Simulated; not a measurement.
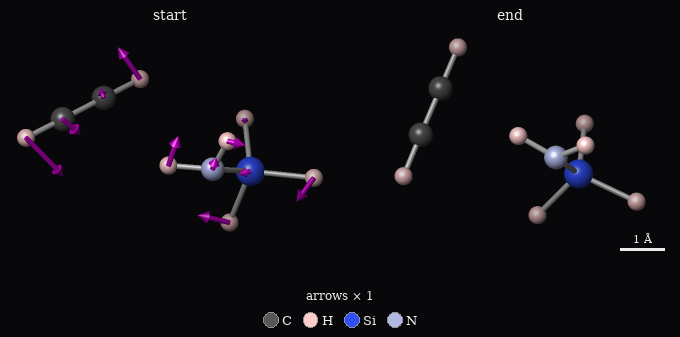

The structure of C$_{2}$H$_{7}$NSi before (left) and after (right) a relaxation, at one scale. The purple arrows give the displacements, at their true length.

The picture is a ball-and-stick view, seen from a free direction.

The calculation used an electronic-structure code, RKS PBE0-D4/def2-TZVP.

Input file:
```yaml
crystal:
  periodic: [false, false, false]
  atoms:
    - {symbol: C, position_ang: [-0.294719, 0.257984, -2.077382]}
    - {symbol: C, position_ang: [0.575582, -0.326974, -2.702783]}
    - {symbol: H, position_ang: [-1.062765, 0.784722, -1.524306]}
    - {symbol: H, position_ang: [1.345047, -0.842520, -3.262485]}
    - {symbol: Si, position_ang: [-0.154968, 0.579427, 1.696172]}
    - {symbol: N, position_ang: [0.239893, -0.960567, 0.974355]}
    - {symbol: H, position_ang: [-0.605735, 0.324939, 3.109258]}
    - {symbol: H, position_ang: [1.077011, 1.442737, 1.687982]}
    - {symbol: H, position_ang: [-1.253020, 1.389955, 1.024497]}
    - {symbol: H, position_ang: [0.582304, -0.936317, 0.007085]}
    - {symbol: H, position_ang: [-0.448729, -1.713386, 1.067706]}
basis:
  gaussian: {orbitals: def2-TZVP}
hamiltonian: {xc: pbe0, dispersion: d4}
relax: {f_tol: 0.005, max_steps: 200}
```

Run as
```bash
dft run in.yaml --threads 4 --pin off --events-out ev --progress --plain --max-ram 9574MiB
```

Question: Summarise the run.

Answer: Over 36 accepted moves (39 points after the start) the energy falls by 8.11 kJ/mol. Largest force component: 1.2 eV/Å at the start, 0.00066 eV/Å at the end. The line search rejected the trial steps at points 14, 25, 26 of the run, counted from 0. The forces were under the threshold at step 36 (counted from 0), but the run went on from there. The largest move after the best rigid fit is that of H4, 1.39 Å. Largest moves by element: H 1.39 Å, C 0.66 Å, N 0.32 Å, Si 0.29 Å. Near-neighbour distances that change, for instance: Si5–N6 1.746 → 1.719 Å, Si5–H9 1.521 → 1.494 Å, C1–C2 1.221 → 1.198 Å, N6–H10 1.026 → 1.008 Å. Bond angles that change, for instance: Si5–N6–H10 116.4° → 118.9°, H10–N6–H11 109.1° → 111.5°. The run took 62 s on 4 threads of Arm Neoverse V2, with other jobs on the host.

Limits of the set-up: the start holds two separate molecules, 2.6 Å apart at their closest, whose relative position is a soft coordinate.
